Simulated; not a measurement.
# Glassy 63B₂O₃-37K₂O (mol %): density of states

Glassy 63B₂O₃-37K₂O (mol %). The cell has 128 atoms. It was melted and quenched with a classical force field, then relaxed with the functional used here. Calculated with the PBE functional (a plane-wave cutoff of 420 eV and the Γ point alone). The curves show what each element contributes.

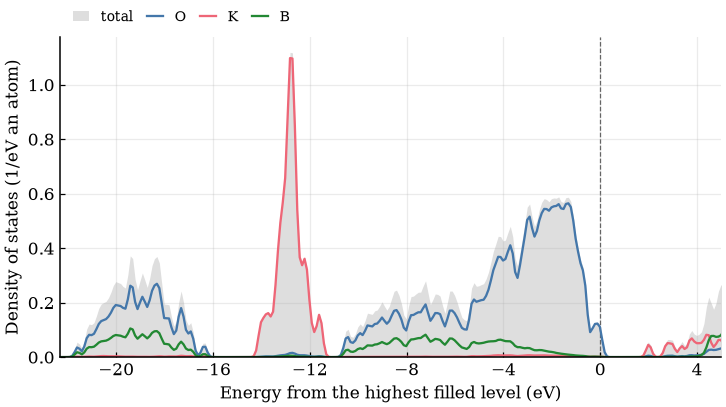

The gap between the highest filled and the lowest empty level is 2.0 eV. Only the Γ point was run; other k-points may narrow this a little. The uppermost 1.5 eV of filled states are almost all O p. Above the gap the curves fall short of the total, since atomic orbitals describe the empty states only in part. From −14.3 to −11.3 eV lie the K p states, 6 electrons an atom. PBE as a rule gives too small a gap. This cell is one sample of the disorder; single levels at the edges of the gap, and with them its width, differ from sample to sample.

Measured cost: 32 s on 4 threads of Intel Xeon Platinum 8375C at 2.90GHz (Ice Lake), shared host (SCF and DOS, PBE, K11B19O34, 128 atoms, k-mesh 1×1×1, cutoff 420 eV).
